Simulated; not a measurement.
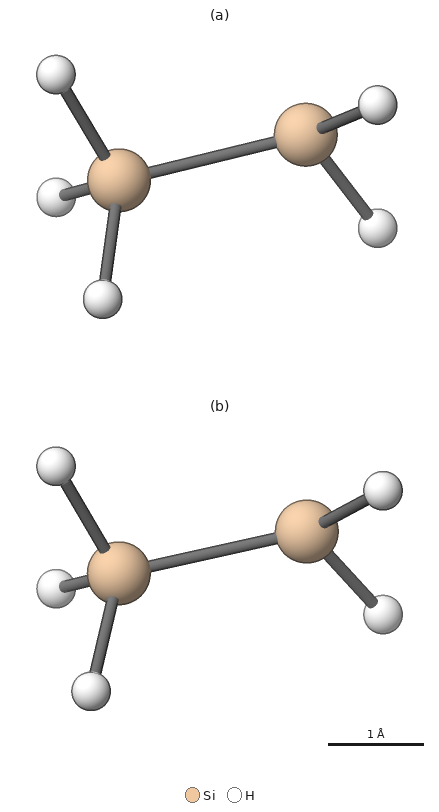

The structure of Si2H5 (multiplicity 2) before (top) and after (bottom) a constrained relaxation, at one scale.

The picture is a ball-and-stick view, seen from a free direction.

Computed with an electronic-structure code, UKS PBE0-D4/def2-TZVP.

Input file:
```yaml
crystal:
  periodic: [false, false, false]
  atoms:
    - {symbol: Si, position_ang: [-0.209587, -1.361244, -0.191101]}
    - {symbol: Si, position_ang: [0.289898, 0.619593, -0.077437]}
    - {symbol: H, position_ang: [-0.002586, -2.123942, 1.070252]}
    - {symbol: H, position_ang: [-1.573615, -1.624613, -0.725550]}
    - {symbol: H, position_ang: [0.142014, 1.233179, -1.423512]}
    - {symbol: H, position_ang: [-0.563755, 1.373505, 0.883119]}
    - {symbol: H, position_ang: [1.706925, 0.737215, 0.356755]}
basis:
  gaussian: {orbitals: def2-TZVP}
magnetization: {spin_polarized: true, initial_magnetization: 1}
hamiltonian: {xc: pbe0, dispersion: d4}
relax: {f_tol: 0.005, max_steps: 200, constraints: [{distance: [0, 1]}]}
```

### Summarise the run.

The atom that moves furthest after the best rigid fit is H6 (0.12 Å). Largest moves by element: H 0.12 Å, Si 0.07 Å. Some distances before and after: Si2–H6 1.490 → 1.497 Å. Bond angles that change, for instance: Si2–Si1–H3 114.5° → 118.5°, Si2–Si1–H4 114.5° → 118.5°, Si1–Si2–H6 112.7° → 116.0°. The energy falls by 0.43 kcal/mol in 5 accepted moves (6 points after the start). Largest force component: 0.14 eV/Å at the start, 0.0013 eV/Å at the end. The line search rejected the trial step at point 3 of the run, counted from 0.

Timing: the run behind this (7 atoms in its input) needed 50 s on 2 threads (processor not recorded). The program was a development build.
